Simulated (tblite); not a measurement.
**Geometry relaxation, with input and output: C$_{2}$H$_{4}$F$_{2}$**

C$_{2}$H$_{4}$F$_{2}$ (1,2-difluoroethane), computed with GFN2-xTB geometry optimisation, gas phase (tblite 0.8.0).

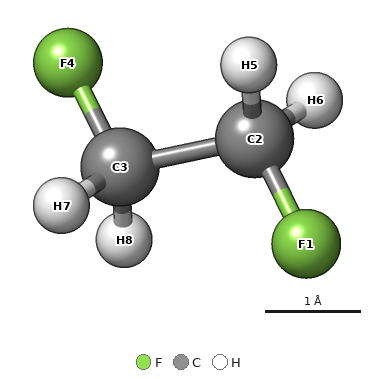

*The starting structure (ball-and-stick view, seen at a tilt; atoms are numbered from 1 in the order of the input).*

Bond lengths as drawn: C–C 1.54 Å, C–F 1.33 Å and C–H 1.09 to 1.13 Å.

The input
```
{"job": {"kind": "relax", "xc": "GFN2-xTB", "basis": "xTB"}, "charge": 0, "multiplicity": 1}
F     -1.438100     0.919600    -0.363700
C     -0.742300    -0.173100    -0.067600
C      0.749000     0.174100     0.047800
F      1.451800    -0.911100     0.337800
H     -1.100400    -0.581000     0.918700
H     -0.913500    -0.940100    -0.824500
H      0.902900     0.944200     0.804700
H      1.108700     0.586200    -0.902300
```

The first line tells a small driver script what to run in tblite; the rest is the geometry in Å.

Launched with:
```bash
OMP_NUM_THREADS=1 python <driver script> task.json out
```

What the program printed
```
step      E/eV     max force
  0    -429.28922    1.937
  1    -429.36201    0.311
  2    -429.36470    0.183
  3    -429.36817    0.130
  4    -429.36945    0.129
  5    -429.37026    0.084
  6    -429.37048    0.036
  7    -429.37058    0.031
  8    -429.37062    0.021
  9    -429.37065    0.014
 10    -429.37066    0.011
 11    -429.37067    0.010
 12    -429.37068    0.010
 13    -429.37069    0.009
```

Trajectory as extended XYZ (Å, eV, eV/Å), 14 frames, from step=0 to step=13
```
8
Properties=species:S:1:pos:R:3:forces:R:3 step=0 energy=-429.28922
F    -1.4381    0.9196   -0.3637   -0.6920   0.9560  -0.3010
C    -0.7423   -0.1731   -0.0676    0.6050  -1.3320   1.2700
C     0.7490    0.1741    0.0478   -0.9070   1.2420  -0.7080
F     1.4518   -0.9111    0.3378    0.7680  -1.1060   0.4030
H    -1.1004   -0.5810    0.9187    0.1470   0.3620  -0.6120
H    -0.9135   -0.9401   -0.8245   -0.0010   0.0180  -0.2270
H     0.9029    0.9442    0.8047    0.0360  -0.0400   0.3370
H     1.1087    0.5862   -0.9023    0.0450  -0.1000  -0.1620
8
Properties=species:S:1:pos:R:3:forces:R:3 step=1 energy=-429.36201
F    -1.4479    0.9333   -0.3680   -0.0840  -0.1150   0.0400
C    -0.7336   -0.1921   -0.0495   -0.0790   0.0800   0.0030
C     0.7360    0.1919    0.0377    0.0350  -0.1410   0.0460
F     1.4628   -0.9269    0.3436    0.0700   0.0700   0.0530
H    -1.0983   -0.5759    0.9099   -0.0210   0.1070  -0.0020
H    -0.9135   -0.9398   -0.8277    0.0320   0.0490  -0.0730
H     0.9034    0.9436    0.8095    0.0150  -0.0260   0.2410
H     1.1093    0.5848   -0.9046    0.0330  -0.0240  -0.3080
8
Properties=species:S:1:pos:R:3:forces:R:3 step=2 energy=-429.36470
F    -1.4493    0.9319   -0.3675   -0.0910  -0.0750   0.0300
C    -0.7346   -0.1914   -0.0490   -0.0350   0.0310  -0.0340
C     0.7363    0.1903    0.0381    0.0670  -0.0020  -0.0090
F     1.4640   -0.9262    0.3444    0.0680   0.0460   0.0500
H    -1.0986   -0.5743    0.9097   -0.0330   0.0860   0.0230
H    -0.9130   -0.9391   -0.8288    0.0290   0.0570  -0.0500
H     0.9036    0.9432    0.8129    0.0060  -0.0760   0.1590
H     1.1098    0.5844   -0.9090   -0.0110  -0.0660  -0.1700
8
Properties=species:S:1:pos:R:3:forces:R:3 step=3 energy=-429.36817
F    -1.4539    0.9288   -0.3663   -0.0910  -0.0050   0.0050
C    -0.7362   -0.1904   -0.0494    0.0670  -0.0100  -0.0280
C     0.7384    0.1897    0.0377    0.0460   0.1120  -0.0460
F     1.4677   -0.9247    0.3470    0.0410   0.0390   0.0220
H    -1.0999   -0.5699    0.9101   -0.0300   0.0460   0.0300
H    -0.9117   -0.9366   -0.8314    0.0180   0.0410  -0.0280
H     0.9040    0.9402    0.8212    0.0020  -0.1220   0.0100
H     1.1097    0.5817   -0.9182   -0.0520  -0.1010   0.0360
8
Properties=species:S:1:pos:R:3:forces:R:3 step=4 energy=-429.36945
F    -1.4576    0.9272   -0.3656   -0.0650   0.0060  -0.0030
C    -0.7358   -0.1900   -0.0497    0.0630  -0.0080  -0.0140
C     0.7400    0.1908    0.0370    0.0130   0.0850  -0.0310
F     1.4701   -0.9231    0.3486    0.0220   0.0400   0.0010
H    -1.1009   -0.5670    0.9107   -0.0120   0.0270   0.0120
H    -0.9107   -0.9348   -0.8333    0.0170   0.0310  -0.0130
H     0.9043    0.9368    0.8255    0.0070  -0.0970  -0.0390
H     1.1090    0.5788   -0.9222   -0.0460  -0.0840   0.0860
8
Properties=species:S:1:pos:R:3:forces:R:3 step=5 energy=-429.37026
F    -1.4615    0.9258   -0.3651   -0.0280   0.0010  -0.0050
C    -0.7346   -0.1895   -0.0501    0.0150   0.0050   0.0000
C     0.7411    0.1924    0.0362   -0.0220   0.0130   0.0000
F     1.4722   -0.9211    0.3497    0.0110   0.0280  -0.0120
H    -1.1018   -0.5643    0.9112    0.0090   0.0110  -0.0080
H    -0.9097   -0.9329   -0.8350    0.0200   0.0210   0.0000
H     0.9047    0.9328    0.8281    0.0160  -0.0370  -0.0440
H     1.1078    0.5754   -0.9242   -0.0210  -0.0410   0.0700
8
Properties=species:S:1:pos:R:3:forces:R:3 step=6 energy=-429.37048
F    -1.4630    0.9255   -0.3651   -0.0140  -0.0030  -0.0050
C    -0.7341   -0.1892   -0.0502   -0.0140   0.0090   0.0030
C     0.7410    0.1929    0.0361   -0.0270  -0.0200   0.0130
F     1.4729   -0.9200    0.3497    0.0100   0.0110  -0.0110
H    -1.1019   -0.5634    0.9111    0.0120   0.0050  -0.0100
H    -0.9090   -0.9320   -0.8354    0.0190   0.0140   0.0000
H     0.9051    0.9312    0.8280    0.0180  -0.0010  -0.0220
H     1.1071    0.5738   -0.9235   -0.0050  -0.0150   0.0310
8
Properties=species:S:1:pos:R:3:forces:R:3 step=7 energy=-429.37058
F    -1.4637    0.9253   -0.3652   -0.0090  -0.0030  -0.0040
C    -0.7342   -0.1889   -0.0502   -0.0220   0.0070   0.0030
C     0.7404    0.1927    0.0363   -0.0160  -0.0230   0.0140
F     1.4734   -0.9194    0.3495    0.0080  -0.0030  -0.0060
H    -1.1016   -0.5630    0.9109    0.0070   0.0000  -0.0030
H    -0.9084   -0.9314   -0.8355    0.0150   0.0080  -0.0030
H     0.9056    0.9306    0.8274    0.0160   0.0160  -0.0040
H     1.1068    0.5729   -0.9225    0.0010  -0.0010   0.0030
8
Properties=species:S:1:pos:R:3:forces:R:3 step=8 energy=-429.37062
F    -1.4643    0.9252   -0.3653   -0.0080  -0.0010  -0.0030
C    -0.7346   -0.1887   -0.0502   -0.0150   0.0040   0.0020
C     0.7399    0.1923    0.0366   -0.0020  -0.0120   0.0090
F     1.4737   -0.9192    0.3493    0.0040  -0.0100  -0.0020
H    -1.1014   -0.5629    0.9108   -0.0010  -0.0030   0.0030
H    -0.9079   -0.9310   -0.8356    0.0100   0.0030  -0.0060
H     0.9061    0.9306    0.8270    0.0120   0.0170   0.0030
H     1.1066    0.5725   -0.9218    0.0000   0.0020  -0.0070
8
Properties=species:S:1:pos:R:3:forces:R:3 step=9 energy=-429.37065
F    -1.4647    0.9252   -0.3654   -0.0070   0.0000  -0.0020
C    -0.7350   -0.1885   -0.0501   -0.0040   0.0010   0.0020
C     0.7396    0.1920    0.0369    0.0060   0.0020   0.0040
F     1.4740   -0.9193    0.3491   -0.0020  -0.0100   0.0000
H    -1.1014   -0.5628    0.9108   -0.0060  -0.0050   0.0060
H    -0.9074   -0.9308   -0.8358    0.0060   0.0000  -0.0060
H     0.9066    0.9308    0.8268    0.0080   0.0110   0.0030
H     1.1064    0.5722   -0.9215   -0.0020   0.0010  -0.0060
8
Properties=species:S:1:pos:R:3:forces:R:3 step=10 energy=-429.37066
F    -1.4652    0.9252   -0.3656   -0.0040  -0.0010  -0.0010
C    -0.7353   -0.1884   -0.0500    0.0050  -0.0010   0.0020
C     0.7395    0.1919    0.0372    0.0080   0.0080   0.0000
F     1.4741   -0.9195    0.3491   -0.0070  -0.0060   0.0010
H    -1.1014   -0.5629    0.9110   -0.0080  -0.0050   0.0040
H    -0.9070   -0.9306   -0.8360    0.0040   0.0010  -0.0040
H     0.9071    0.9311    0.8268    0.0060   0.0050   0.0000
H     1.1063    0.5721   -0.9215   -0.0030   0.0000  -0.0020
8
Properties=species:S:1:pos:R:3:forces:R:3 step=11 energy=-429.37067
F    -1.4656    0.9251   -0.3657   -0.0010  -0.0040   0.0010
C    -0.7355   -0.1884   -0.0499    0.0090  -0.0010   0.0020
C     0.7396    0.1919    0.0374    0.0050   0.0090  -0.0020
F     1.4740   -0.9198    0.3490   -0.0100  -0.0010   0.0000
H    -1.1017   -0.5630    0.9111   -0.0070  -0.0030   0.0000
H    -0.9065   -0.9304   -0.8363    0.0030   0.0020   0.0000
H     0.9075    0.9315    0.8268    0.0050   0.0000  -0.0020
H     1.1062    0.5720   -0.9216   -0.0030  -0.0010   0.0000
8
Properties=species:S:1:pos:R:3:forces:R:3 step=12 energy=-429.37068
F    -1.4660    0.9249   -0.3657    0.0020  -0.0050   0.0020
C    -0.7355   -0.1883   -0.0498    0.0080  -0.0010   0.0020
C     0.7398    0.1920    0.0375    0.0000   0.0060  -0.0020
F     1.4738   -0.9200    0.3490   -0.0100   0.0030   0.0000
H    -1.1020   -0.5632    0.9112   -0.0040  -0.0010  -0.0050
H    -0.9061   -0.9302   -0.8365    0.0030   0.0020   0.0040
H     0.9081    0.9318    0.8268    0.0050  -0.0030  -0.0030
H     1.1060    0.5718   -0.9217   -0.0020  -0.0010   0.0010
8
Properties=species:S:1:pos:R:3:forces:R:3 step=13 energy=-429.37069
F    -1.4663    0.9247   -0.3658    0.0030  -0.0050   0.0030
C    -0.7354   -0.1883   -0.0496    0.0040   0.0010   0.0010
C     0.7399    0.1922    0.0377   -0.0050   0.0020  -0.0020
F     1.4734   -0.9203    0.3490   -0.0080   0.0050   0.0010
H    -1.1024   -0.5634    0.9112   -0.0010   0.0000  -0.0070
H    -0.9056   -0.9300   -0.8366    0.0030   0.0020   0.0060
H     0.9087    0.9321    0.8267    0.0040  -0.0040  -0.0020
H     1.1058    0.5717   -0.9217    0.0000   0.0000   0.0000
```

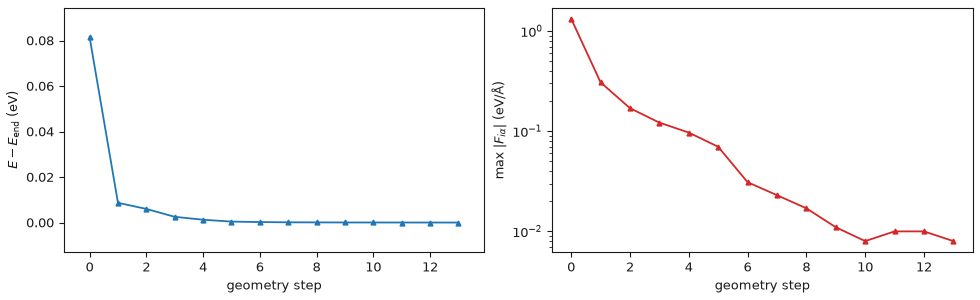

*Progress of the relaxation, step by step (steps are counted from 0).*

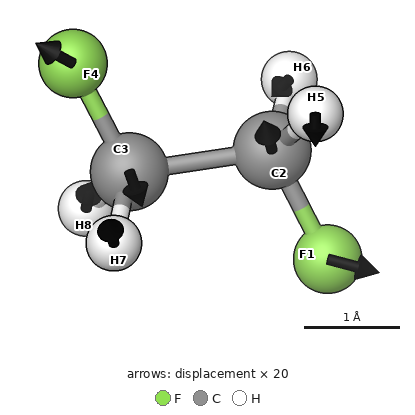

*The starting structure with the displacements as black arrows, magnified 20 times (ball-and-stick view, seen at a tilt). The two geometries are laid on each other by the best rigid fit.*

The energy falls by 0.081 eV in 13 geometry steps. Largest force component: 1.3 eV/Å at the start, 0.008 eV/Å at the end. The atom that moves furthest after the best rigid fit is F1 (0.029 Å). Largest moves by element: F 0.029 Å, H 0.026 Å, C 0.025 Å. Distances before and after: C3–F4 1.325 → 1.368 Å, C2–H5 1.126 → 1.095 Å, C2–C3 1.536 → 1.526 Å. Among the angles that change: H7–C3–H8 106.8° → 110.2°, F4–C3–H7 110.6° → 107.6°, H5–C2–H6 107.6° → 110.3°. (Atoms are counted from 1 in the order of the input.)

Results in brief

| quantity | value |
| --- | --- |
| outcome | converged |
| total energy | −429.3707 eV |
| hardware | 1 CPU thread, shared host |
| peak memory | 0.19 GiB |

Time and hardware: the GFN2-xTB geometry optimisation behind this (8 atoms in its input) took 0.24 s on one thread of Intel Xeon Platinum 8175M. The machine was shared, so the time is rough.
